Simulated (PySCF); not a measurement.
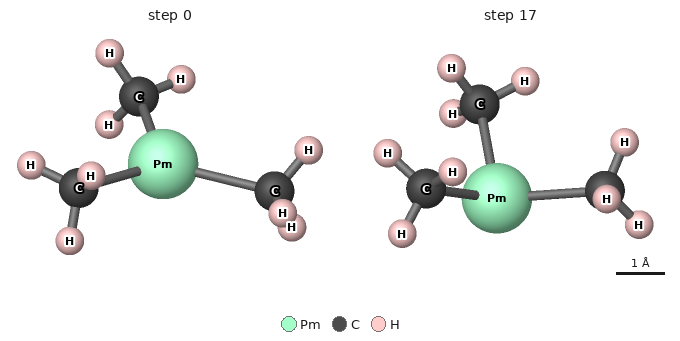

The structure of C3H9Pm before (left) and after (right) a relaxation, at one scale.

The picture is a ball-and-stick view, seen from a free direction.

The start is a saddle point found before, displaced along its imaginary mode.

Theory: RKS PBE0, Pm lcecp-1-SVP with ECP50, C def2-SVP, H def2-SVP; non-relativistic Hamiltonian with scalar-relativistic core potentials; density fitting (PySCF). Settings: symmetry kept (C3).

Q: Describe what moved and what it gained.

A: Over 17 geometry steps the energy falls by 4.12 kcal/mol. The largest force component goes from 0.32 to 0.013 eV/Å. The Pm atom moves most after the best rigid fit: 0.85 Å. Largest moves by element: Pm 0.85 Å, H 0.56 Å, C 0.22 Å. Some distances before and after: C–Pm 2.456 → 2.423 Å, C–H 1.120 → 1.108 Å. Among the angles between lasting bonds that change: C–Pm–C 119.7° → 106.7°, Pm–C–H 109.0° → 114.6°, Pm–C–H 114.3° → 110.5°.

Cost: the PySCF run behind this (13 atoms in its input) took 1.7 min of wall time on 2 threads of Arm Neoverse V1. The host was shared with other jobs, which can slow a run.
